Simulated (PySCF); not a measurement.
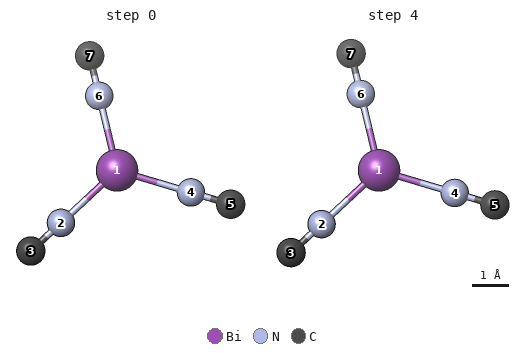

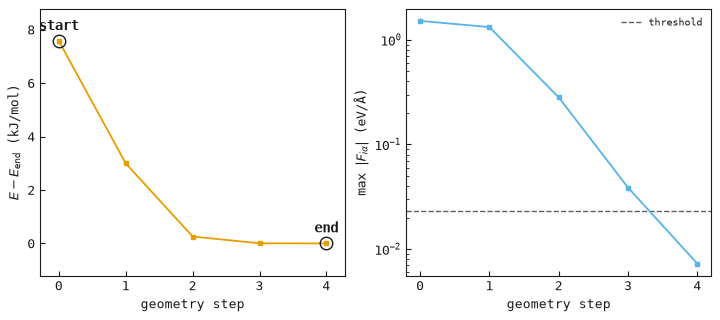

First and last geometry of a relaxation of C3BiN3 (charge +2), with the history of the run. A ball-and-stick model, seen face on.

Computed with RKS r2SCAN, Bi def2-SVP with ECP60, N def2-SVP, C def2-SVP; non-relativistic Hamiltonian with scalar-relativistic core potentials; density fitting (PySCF).

The input:
```
mol = gto.M(atom='''
Bi    -0.00000    -0.00000    -0.00000
N      2.19483    -0.00002    -0.00000
C      3.37482    -0.00004    -0.00000
N     -1.09739     1.90079    -0.00000
C     -1.68738     2.92270    -0.00000
N     -1.09743    -1.90076     0.00000
C     -1.68744    -2.92266     0.00000''',
    basis={'Bi': 'def2-SVP', 'N': 'def2-SVP', 'C': 'def2-SVP'},
    ecp={'Bi': 'def2-SVP'},
    charge=2, spin=0)
mf = dft.RKS(mol, xc='R2SCAN')
mf.grids.atom_grid = (50, 194)  # f atoms: at least (60, 302), unpruned
mf = mf.density_fit()  # Bi def2-universal-JKFIT, N def2-universal-JKFIT, C def2-universal-JKFIT
mf.conv_tol = 1e-08; mf.max_cycle = 55
mf.kernel(dm0)
# quasi-Newton relaxation in Cartesian coordinates to a largest gradient under 0.00045 Eh/bohr, steps kept in the point group
```

Command:
```bash
OMP_NUM_THREADS=2 python run.py
```

> Did the run converge, and what did it change?

It converged. Over 4 geometry steps the energy falls by 7.57 kJ/mol. The largest force component goes from 1.5 to 0.0073 eV/Å. The largest moves after the best rigid fit, 0.066 Å, are those of C3, C5 and C7. By element the largest moves are C 0.066 Å, N 0.054 Å. Bi stays in place. Among the contacts that change: Bi1–N2 2.195 → 2.249 Å, N2–C3 1.180 → 1.192 Å.

The PySCF run behind this (7 atoms in its input) took 6 min on 2 threads of Intel Xeon at 2.5 GHz (Skylake/Cascade Lake). The host was shared with other jobs.
